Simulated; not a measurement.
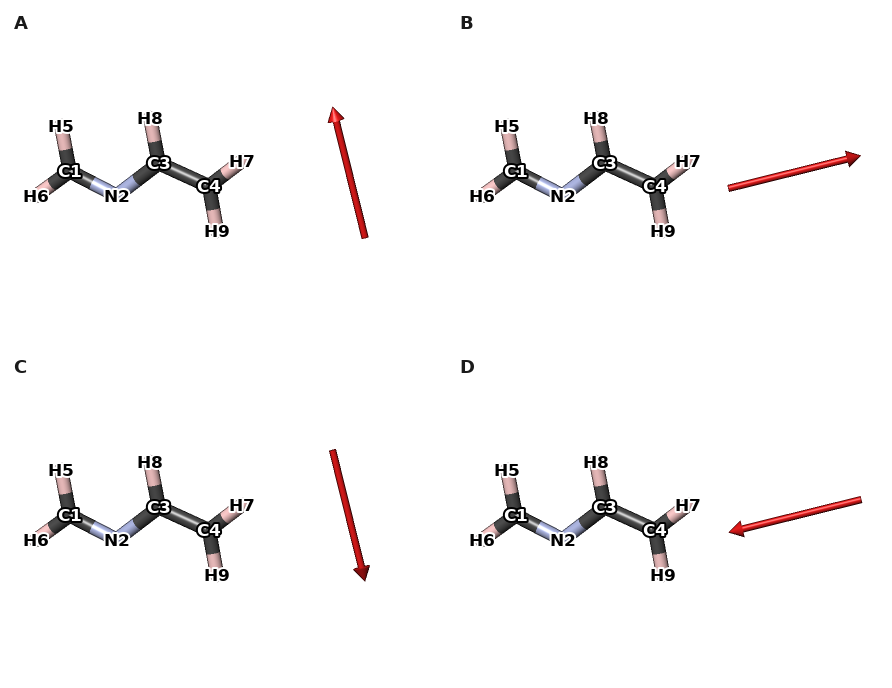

The same molecule four times, each with an arrow. The geometry was computed by an optimisation with PBE-D4/def2-SVP. No frequency run is at hand to confirm it as a minimum. Properties computed with RKS PBE-D4/def2-SVP.

Which arrow points along the dipole moment, from the negative to the positive end?

Answer. A. The dipole moment is 1.24 D; it points from the side of H9 to the side of H5 (the outermost atoms at the two ends).

Time and hardware: the run behind this (9 atoms in its input) took 22 s of wall time on 2 threads of Arm Neoverse V2. The host was shared, and the program was a development build.
